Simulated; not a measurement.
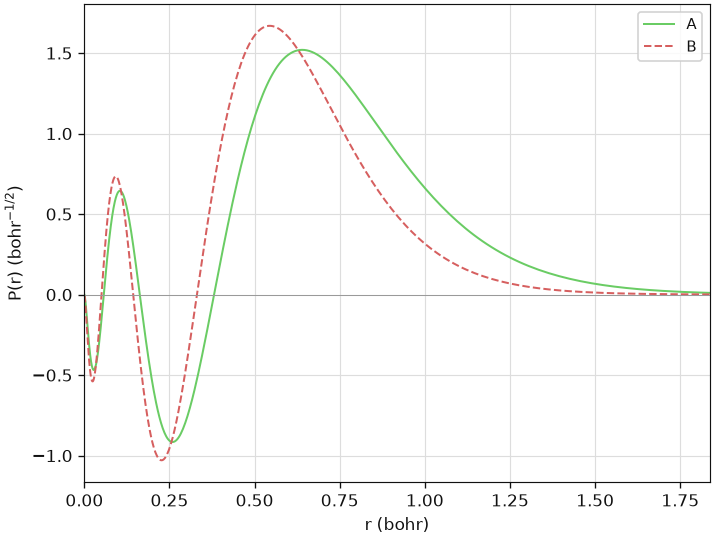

Two nuclei with the same 71 electrons, [Xe] 4f14 5d1 6s2 (high spin), were computed: Am²⁴⁺; Rf³³⁺. All numbers are computed, not measured: scalar-relativistic Kohn-Sham, PBEsol, spin-polarised, spherical densities, finite nucleus (the in-house radial solver).

The plot shows P(r) = r R(r) of the 5p up orbital in both runs (large components where relativistic).

Q: Which curve belongs to which run?

Answer: A is Am²⁴⁺ (⟨r⟩ = 0.656 bohr, eigenvalue −776.9 eV); B is Rf³³⁺ (⟨r⟩ = 0.551 bohr, eigenvalue −1250 eV). The larger nuclear charge pulls the orbital in.

Time and hardware: of two timed runs behind this, the shorter took 0.22 s of wall time and the longer 0.23 s, on one thread (processor not recorded).
